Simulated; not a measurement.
# Neighbours in CuF, shell by shell

CuF (space group Cmcm, No. 63), with a = 2.808 Å, b = 4.879 Å and c = 6.923 Å. Cell and atoms were relaxed with PBEsol.

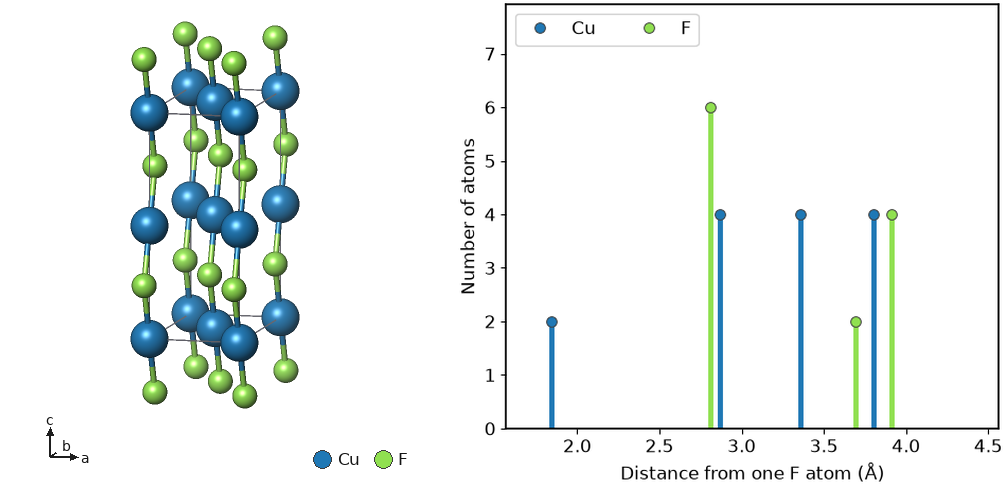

Counting outward from one F, the atoms come in shells: 2 Cu at 1.84 Å, 6 F at 2.81 Å, 4 Cu at 2.87 Å and 4 Cu at 3.36 Å. A pair distribution function has its peaks at these distances, each broadened by the atoms' motion. The nearest other F atoms lie 2.81 Å away, 1.52 times as far as the first shell.

| distance (Å) | element | atoms |
| --- | --- | --- |
| 1.845 | Cu | 2 |
| 2.812 | F | 6 |
| 2.865 | Cu | 4 |
| 3.359 | Cu | 4 |
| 3.689 | F | 2 |
| 3.800 | Cu | 4 |
| 3.912 | F | 4 |

This arrangement was built for the calculation; it isn't taken from a measured crystal.

Cost of the run (cell relaxation, PBEsol, CuF, 4 atoms, k-mesh 12×12×6, cutoff 420 eV): 11 s of wall time on 4 threads of Arm Neoverse V2, shared host.
